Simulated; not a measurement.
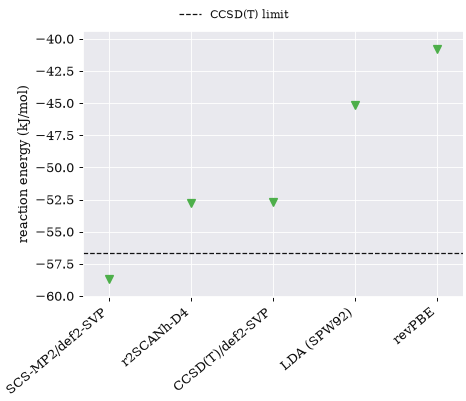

Electronic reaction energy of CH₇FGeSi (C[SiH2][GeH2][F]) + SiH₄Te ([SiH3][TeH]) → CH₈Si₂Te (C[SiH2][Te][SiH3]) + GeH₃F ([F][GeH3]) (SMILES in brackets) at several levels (functionals in def2-TZVPP unless a basis is named), isolated molecules at PBE0-D4 triple-zeta geometries, minima by their frequencies, no zero-point or thermal terms. The line is frozen-core CCSD(T) at the basis limit (MP2 extrapolated from triple and quadruple zeta, plus CCSD(T) less MP2 in a smaller set). No dispersion term is added to revPBE. The distance of SCS-MP2/def2-SVP and CCSD(T)/def2-SVP to the limit includes basis error. Core potentials past Kr. The limit lies 4.2 kJ/mol from CCSD(T)/def2-TZVPP, so the line itself is uncertain by a part of that.

> What range do the values span, the line included?

From −58.7 kJ/mol (SCS-MP2/def2-SVP) to −40.8 kJ/mol (revPBE).

> Give the values.

```csv
level,kJ/mol,less CCSD(T) limit
SCS-MP2/def2-SVP,−58.7,−2.0
r2SCANh-D4,−52.7,3.9
CCSD(T)/def2-SVP,−52.7,3.9
LDA (SPW92),−45.2,11.5
revPBE,−40.8,15.8
CCSD(T) limit,−56.7,0.0
```

Caveats: no scalar relativity up to krypton; outer-core shells are correlated without core-valence functions, which makes the correlated values less sure; spin-orbit coupling is left out, and with Te it can shift these values; one conformer of each flexible molecule.
